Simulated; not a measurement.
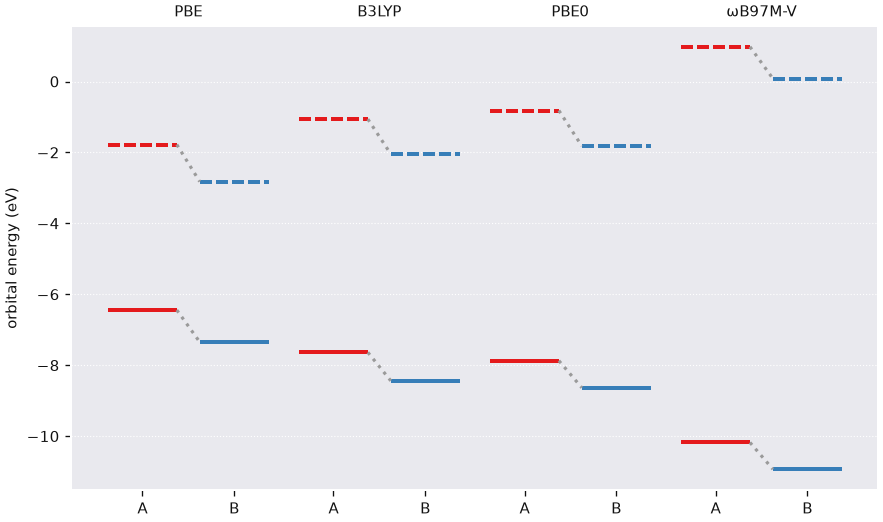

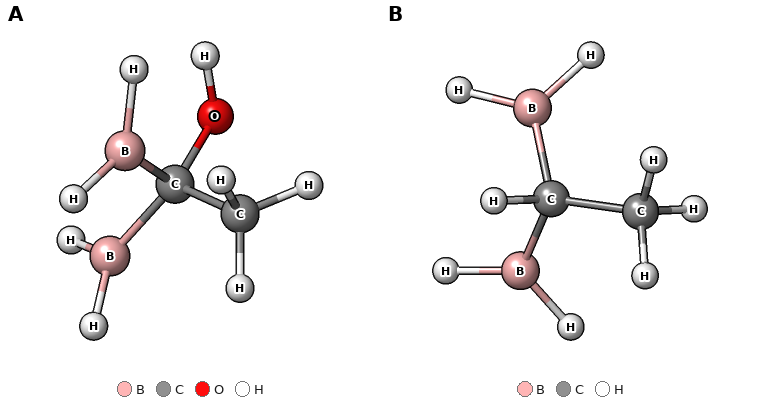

One change: A, C₂H₈B₂O (SMILES BC(B)(C)O), becomes B, C₂H₈B₂ (SMILES BC(B)C). OH on C is replaced by H. HOMO (solid) and LUMO (dashed) computed in def2-TZVPP at PBE0-D4/def2-TZVP geometries, both minima by their frequencies, gas phase. Empty levels above zero depend strongly on the basis.

> What does the change do to HOMO and LUMO?

PBE: the HOMO falls by 0.90 eV, the LUMO falls by 1.04 eV, and the separation goes from 4.67 to 4.52 eV. B3LYP: the HOMO falls by 0.80 eV, the LUMO falls by 0.98 eV, and the separation goes from 6.58 to 6.39 eV. PBE0: the HOMO falls by 0.76 eV, the LUMO falls by 1.00 eV, and the separation goes from 7.05 to 6.81 eV. ωB97M-V: the HOMO falls by 0.75 eV, the LUMO falls by 0.90 eV, and the separation goes from 11.16 to 11.01 eV.

> Do the functionals agree on the effect?

They agree on the direction for both levels; the HOMO shift lies between −0.90 and −0.75 eV and the LUMO shift between −1.04 and −0.90 eV, while the separations themselves differ by up to 6.5 eV between functionals.
